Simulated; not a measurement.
# Run report: Si$_{2}$H$_{5}$O$_{2}$, single-point calculation

The run: single-point calculation of Si$_{2}$H$_{5}$O$_{2}$, multiplicity 2. Method and program: HF/def2-SVP, UHF.

The geometry was optimised with r2SCAN/def2-SVP.

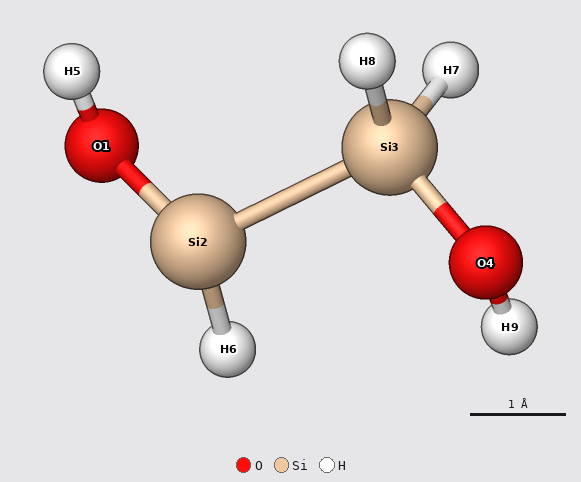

**Figure 1.** The structure (ball-and-stick view, seen at a tilt; atoms are numbered from 1 in the order of the input). Bond lengths as drawn: H–O 0.96 to 0.97 Å, H–Si 1.49 to 1.50 Å, O–Si 1.68 Å and Si–Si 2.36 Å.

**Input file**
```yaml
basis:
  gaussian:
    orbitals: def2-SVP
crystal:
  periodic: [false, false, false]
  atoms:
    - {symbol: O, position_ang: [-1.059417, 1.863263, 1.133942]}
    - {symbol: Si, position_ang: [0.150438, 0.721343, 0.880772]}
    - {symbol: Si, position_ang: [-0.149720, -0.660879, -1.012857]}
    - {symbol: O, position_ang: [0.948114, -1.924026, -0.926731]}
    - {symbol: H, position_ang: [-1.172771, 2.508642, 0.425313]}
    - {symbol: H, position_ang: [0.141302, -0.120479, 2.122539]}
    - {symbol: H, position_ang: [-1.569232, -1.148459, -1.119599]}
    - {symbol: H, position_ang: [0.166590, 0.072161, -2.271051]}
    - {symbol: H, position_ang: [0.871597, -2.497666, -0.155129]}
magnetization:
  spin_polarized: true
  initial_magnetization: 1
hamiltonian:
  xc: hf
```

Machine: 1 thread of Intel Xeon (Granite Rapids), 96 GiB of memory available, shared host.

Run as:
```bash
dft run job.yaml --threads 1 --pin off --max-ram 3480MiB --events-out events.jsonl --progress --plain --runs-dir runs
```

**What the program printed**
```
Functional definition: HF
  name "HF"
  exchange = exact_x
  correlation = 0
851 factors; integrals over basis functions are off by at most 1.1e-3 eV
mean field evaluation 1: about -19866.2723 eV, gradient 3.1e1 eV
mean field evaluation 2: about -19866.2737 eV, gradient 3.1e1 eV
mean field evaluation 4: about -19870.4208 eV, gradient 2.5e0 eV
mean field evaluation 8: about -19870.5024 eV, gradient 1.7e-1 eV
mean field -19870.50318150 eV, -730.2275232094 hartree, gradient 2.0e-5 eV, S^2 0.757310; 0 other end points of the search recorded, 0 dependent functions left out
reference -19870.50318150 eV, -730.2275232094 hartree; 25, 24 occupied and 64, 65 virtual orbitals, 851 factors
Total energy: -19870.50318150 eV, -730.2275232094 hartree
```

**Summary**

```json
{"quantity": "outcome", "value": "converged"}
{"quantity": "total energy", "value": "−730.227523 hartree"}
{"quantity": "basis functions", "value": "89"}
{"quantity": "⟨S²⟩", "value": "0.757"}
{"quantity": "SCF solution under orbital rotations", "value": "stable"}
{"quantity": "wall time", "value": "1.1 s"}
{"quantity": "peak memory", "value": "0.19 GiB"}
```
